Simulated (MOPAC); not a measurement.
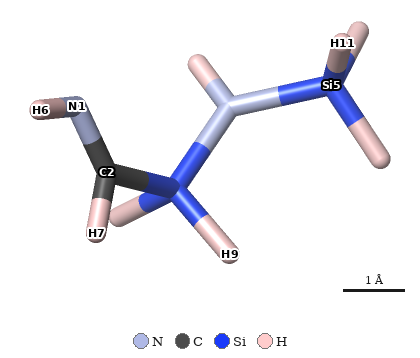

Figure 1. The input geometry (stick view, seen at a tilt; atoms are numbered from 1 in the order of the input).

Run report: CH8N2Si2, property calculation (part 1 of 2)

CH8N2Si2, SMILES N=C[SiH2]N[SiH3], computed with PM6-D3H4, closed shell, dispersion D3H4, COSMO solvent dmso (MOPAC 23.2.5).

The geometry was optimised with PM6-D3H4.

**The input (mol.mop)**
```
PM6-D3H4 BONDS MULLIK DENSITY 1SCF EPS=46.8 THREADS=1 AUX(PRECISION=6)
CH8N2Si2 charge 0

N     -1.978665 1    -1.300015 1     1.206691 1
C     -0.700054 1    -1.391928 1     1.331796 1
Si     0.650867 1    -0.941511 1     0.099552 1
N      0.243199 1     0.235086 1    -1.110386 1
Si     0.625807 1     1.947952 1    -1.149244 1
H     -2.554509 1    -1.624895 1     1.994122 1
H     -0.190252 1    -1.803660 1     2.248190 1
H      1.005109 1    -2.224690 1    -0.517057 1
H      1.761096 1    -0.429738 1     0.912303 1
H     -0.341786 1    -0.119084 1    -1.902172 1
H     -0.358119 1     2.735991 1    -0.386124 1
H      1.967705 1     2.197327 1    -0.591565 1
H      0.587136 1     2.375924 1    -2.559916 1
```

Command:
```bash
mopac mol.mop
```

**The program's output**
```
MOPAC v23.2.5
PM6-D3H4 CALCULATION RESULTS

 *  PM6-D3H4   - CORRECT DISPERSION AND HYDROGEN BOND TERMS USING THE D3H4 METHOD
 *  EPS=46.8   - USE COSMO IMPLICIT SOLVATION MODEL
 *  1SCF       - DO 1 SCF AND THEN STOP
 *  THREADS=1  - MULTI-THREADING NOT USED
 *  AUX        - OUTPUT AUXILIARY INFORMATION
 *  DENSITY    - FINAL DENSITY MATRIX TO BE PRINTED
 *  BONDS      - FINAL BOND-ORDER MATRIX TO BE PRINTED
 *  MULLIK     - THE MULLIKEN ANALYSIS TO BE PERFORMED
PM6-D3H4 BONDS MULLIK DENSITY 1SCF EPS=46.8 THREADS=1 AUX(PRECISION=6)
 CH8N2Si2 charge 0

   ATOM   CHEMICAL          X               Y               Z
  NUMBER   SYMBOL      (ANGSTROMS)     (ANGSTROMS)     (ANGSTROMS)

     1       N         -1.97866500  *  -1.30001500  *   1.20669100  *
     2       C         -0.70005400  *  -1.39192800  *   1.33179600  *
     3      Si          0.65086700  *  -0.94151100  *   0.09955200  *
     4       N          0.24319900  *   0.23508600  *  -1.11038600  *
     5      Si          0.62580700  *   1.94795200  *  -1.14924400  *
     6       H         -2.55450900  *  -1.62489500  *   1.99412200  *
     7       H         -0.19025200  *  -1.80366000  *   2.24819000  *
     8       H          1.00510900  *  -2.22469000  *  -0.51705700  *
     9       H          1.76109600  *  -0.42973800  *   0.91230300  *
    10       H         -0.34178600  *  -0.11908400  *  -1.90217200  *
    11       H         -0.35811900  *   2.73599100  *  -0.38612400  *
    12       H          1.96770500  *   2.19732700  *  -0.59156500  *
    13       H          0.58713600  *   2.37592400  *  -2.55991600  *

          CARTESIAN COORDINATES

    NO.       ATOM           X           Y           Z

     1         N         -1.9787     -1.3000      1.2067
     2         C         -0.7001     -1.3919      1.3318
     3        Si          0.6509     -0.9415      0.0996
     4         N          0.2432      0.2351     -1.1104
     5        Si          0.6258      1.9480     -1.1492
     6         H         -2.5545     -1.6249      1.9941
     7         H         -0.1903     -1.8037      2.2482
     8         H          1.0051     -2.2247     -0.5171
     9         H          1.7611     -0.4297      0.9123
    10         H         -0.3418     -0.1191     -1.9022
    11         H         -0.3581      2.7360     -0.3861
    12         H          1.9677      2.1973     -0.5916
    13         H          0.5871      2.3759     -2.5599

           Empirical Formula: C H8 N2 Si2  =    13 atoms

      MOLECULAR POINT GROUP   :   C1

      RHF CALCULATION, NO. OF DOUBLY OCCUPIED LEVELS = 15

 -------------------------------------------------------------------------------
 PM6-D3H4 BONDS MULLIK DENSITY 1SCF EPS=46.8 THREADS=1 AUX(PRECISION=6)
 CH8N2Si2 charge 0

     1SCF WAS SPECIFIED, SO BFGS WAS NOT USED
     SCF FIELD WAS ACHIEVED

                              PM6-D3H4 CALCULATION

          FINAL HEAT OF FORMATION =        -10.88604 KCAL/MOL =     -45.54720 KJ/MOL
          VAN DER WAALS AREA      =        157.08 SQUARE ANGSTROMS

          DIELECTRIC ENERGY       =         -0.36762 EV
          COSMO AREA              =        157.08 SQUARE ANGSTROMS
          COSMO VOLUME            =        154.02 CUBIC ANGSTROMS

          IONIZATION POTENTIAL    =          9.579796 EV
          HOMO LUMO ENERGIES (EV) =         -9.580 -0.061
          NO. OF FILLED LEVELS    =         15
          MOLECULAR WEIGHT        =        104.2586         POINT GROUP:  C1

          MOLECULAR DIMENSIONS (Angstroms)

            Atom       Atom       Distance
            H    13    H     6     6.82757
            H    11    H     8     4.65596
            H    10    H     9     3.33513

          SCF CALCULATIONS        =          2

          WALL-CLOCK TIME         =      0.031 SECONDS
          COMPUTATION TIME        =      0.026 SECONDS

   ATOM   CHEMICAL          X               Y               Z
  NUMBER   SYMBOL      (ANGSTROMS)     (ANGSTROMS)     (ANGSTROMS)

     1       N         -1.97866500  *  -1.30001500  *   1.20669100  *
     2       C         -0.70005400  *  -1.39192800  *   1.33179600  *
     3      Si          0.65086700  *  -0.94151100  *   0.09955200  *
     4       N          0.24319900  *   0.23508600  *  -1.11038600  *
     5      Si          0.62580700  *   1.94795200  *  -1.14924400  *
     6       H         -2.55450900  *  -1.62489500  *   1.99412200  *
     7       H         -0.19025200  *  -1.80366000  *   2.24819000  *
     8       H          1.00510900  *  -2.22469000  *  -0.51705700  *
     9       H          1.76109600  *  -0.42973800  *   0.91230300  *
    10       H         -0.34178600  *  -0.11908400  *  -1.90217200  *
    11       H         -0.35811900  *   2.73599100  *  -0.38612400  *
    12       H          1.96770500  *   2.19732700  *  -0.59156500  *
    13       H          0.58713600  *   2.37592400  *  -2.55991600  *

                             CARTESIAN COORDINATES

   1    N       -1.978665000    -1.300015000     1.206691000
   2    C       -0.700054000    -1.391928000     1.331796000
   3   Si        0.650867000    -0.941511000     0.099552000
   4    N        0.243199000     0.235086000    -1.110386000
   5   Si        0.625807000     1.947952000    -1.149244000
   6    H       -2.554509000    -1.624895000     1.994122000
   7    H       -0.190252000    -1.803660000     2.248190000
   8    H        1.005109000    -2.224690000    -0.517057000
   9    H        1.761096000    -0.429738000     0.912303000
  10    H       -0.341786000    -0.119084000    -1.902172000
  11    H       -0.358119000     2.735991000    -0.386124000
  12    H        1.967705000     2.197327000    -0.591565000
  13    H        0.587136000     2.375924000    -2.559916000

           Empirical Formula: C H8 N2 Si2  =    13 atoms

      MOLECULAR POINT GROUP   :   C1

                  EIGENVALUES
 -30.75033 -29.93756 -21.64639 -18.48293 -17.67100 -16.89848 -14.85785 -12.73960
 -12.59827 -12.38765 -11.77034 -11.33468 -10.99152 -10.36856  -9.57980  -0.06081
   0.17747   0.40752   0.69207   1.02181   1.07213   1.37833   1.44695   1.66343
   2.03059   2.16679   2.81372   3.18528   4.11747   4.52481   4.65470   4.66658
   4.79509   4.80788   5.09510   5.51069   6.41909   6.79723

              NET ATOMIC CHARGES AND DIPOLE CONTRIBUTIONS

  ATOM NO.   TYPE          CHARGE      No. of ELECS.   s-Pop       p-Pop       d-Pop
    1          N          -0.452303        5.4523     1.70018     3.75213
    2          C          -0.188302        4.1883     1.16571     3.02259
    3         Si           0.390699        3.6093     1.13773     1.63241     0.83916
    4          N          -0.677687        5.6777     1.52534     4.15234
    5         Si           0.277581        3.7224     1.16762     1.76047     0.79432
    6          H           0.222290        0.7777     0.77771
    7          H           0.152970        0.8470     0.84703
    8          H           0.016108        0.9839     0.98389
    9          H           0.014304        0.9857     0.98570
   10          H           0.302569        0.6974     0.69743
   11          H          -0.026048        1.0260     1.02605
   12          H          -0.018872        1.0189     1.01887
   13          H          -0.013308        1.0133     1.01331
 DIPOLE           X         Y         Z       TOTAL
 POINT-CHG.     2.860     0.020    -0.252     2.871
 HYBRID        -1.421    -1.085     1.005     2.051
 SUM            1.439    -1.065     0.753     1.942

                     DENSITY MATRIX IS

               S  N  1   PX  N  1   PY  N  1   PZ  N  1    S  C  2   PX  C  2
 ------------------------------------------------------------------------------
  S  N    1   1.700176
 PX  N    1  -0.202259   1.148812
 PY  N    1   0.132249  -0.046231   1.194231
 PZ  N    1  -0.289782   0.106367  -0.120077   1.409084
  S  C    2   0.194233   0.525335  -0.054772   0.095552   1.165713
 PX  C    2  -0.394897  -0.683642   0.115280  -0.150146   0.156740   0.986726
 PY  C    2   0.021284   0.065393   0.837917   0.302259   0.022111   0.028476
 PZ  C    2  -0.020173  -0.037902   0.301787   0.284959  -0.059678  -0.074549
  S Si    3  -0.012564  -0.000029   0.000074   0.027123   0.236955   0.214464
 PX Si    3  -0.024506  -0.021342  -0.005459   0.017143  -0.355526  -0.206705
 PY Si    3  -0.003507   0.013534   0.057310   0.034054  -0.089640  -0.066554
 PZ Si    3   0.001259  -0.020669   0.004624  -0.001246   0.289265   0.224462
 X2 Si    3  -0.007265   0.030209  -0.016026   0.007938   0.089320   0.045015
 XZ Si    3   0.036794   0.013080  -0.048225  -0.048431  -0.215715  -0.179474
 Z2 Si    3  -0.006253  -0.043236   0.050110   0.008254   0.057311   0.085863
 YZ Si    3   0.013757   0.033299   0.073433   0.038182  -0.094453  -0.094232
 XY Si    3  -0.006435  -0.000721  -0.101585  -0.033548   0.081216   0.063918
  S  N    4   0.001711   0.000911  -0.009861  -0.007501  -0.010301  -0.013051
 PX  N    4   0.019427   0.017884   0.013646   0.005063   0.036216   0.021814
 PY  N    4  -0.005699  -0.007379  -0.001103  -0.000184   0.015721   0.014310
 PZ  N    4  -0.004357  -0.003173  -0.017108  -0.009078  -0.046297  -0.036029
  S Si    5   0.000232  -0.001128  -0.001781  -0.000896   0.011011   0.008812
 PX Si    5   0.001106   0.003128  -0.000995   0.001603   0.006092   0.002743
 PY Si    5  -0.003346  -0.001660  -0.005517  -0.001627  -0.020345  -0.015481
 PZ Si    5   0.000967   0.000374  -0.000670  -0.002502  -0.003715  -0.004605
 X2 Si    5  -0.001964  -0.002134  -0.001686  -0.001035  -0.010420  -0.007379
 XZ Si    5   0.000054  -0.000814   0.000868  -0.000142   0.001974   0.001776
 Z2 Si    5   0.000835   0.001464   0.000642   0.000143  -0.007229  -0.006119
 YZ Si    5   0.000403   0.000444   0.004034   0.003371   0.015959   0.013285
 XY Si    5  -0.005249  -0.006839  -0.003224  -0.001183  -0.005765  -0.001208
  S  H    6   0.405914  -0.407937  -0.296634   0.709423   0.017195   0.072240
  S  H    7   0.063984  -0.041859   0.040593  -0.084527   0.507593   0.315108
  S  H    8   0.015944   0.014077   0.054098   0.017785  -0.057986  -0.046407
  S  H    9   0.028300   0.022048  -0.037328  -0.022492  -0.065559  -0.046239
  S  H   10  -0.002973  -0.002090   0.002663   0.003003   0.007088   0.007391
  S  H   11   0.000400   0.000937  -0.002538  -0.000913   0.000456   0.000197
  S  H   12   0.000096  -0.001597  -0.001374  -0.002667   0.002053   0.000450
  S  H   13   0.001322   0.000787  -0.000056  -0.001096  -0.003267  -0.003009

              PY  C  2   PZ  C  2    S Si  3   PX Si  3   PY Si  3   PZ Si  3
```
